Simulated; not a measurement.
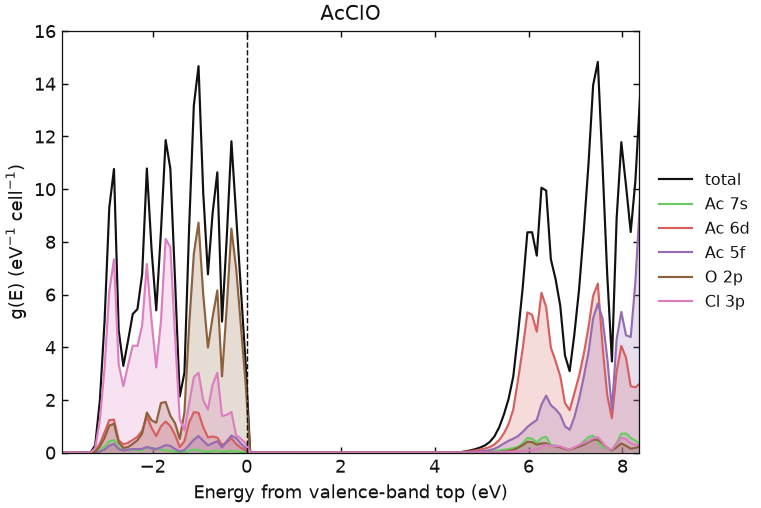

Density of states. Energies are counted from the top of the valence band. The partial curves are projected on Löwdin-orthogonalised atomic shells.

The material is AcClO, space group P4/nmm (No. 129), 6 atoms in the cell, PbFCl type.

Method: DFT PBE, scalar-relativistic, plane waves, PAW, no spin polarisation, 4×4×2 k mesh.

**Is there a gap at the Fermi level, and how wide?**

There is a gap; over the k points computed it is 4.35 eV.

**How wide is the upper valence band?**

The upper group of valence states starts about 3.2 eV under the valence-band top, with a gap beneath it; it holds about 24 electrons a cell.

Spin-orbit coupling is left out, which matters for Ac. The k mesh is coarse, so the curve is spiky and fine features aren't converged.

Cost: the PBE single point behind this (6 atoms in its input) took 2.8 s (wall time) on 8 threads of Arm Neoverse V1, with a peak memory of 1.1 GiB. The host was shared with other jobs. The program was a development build.
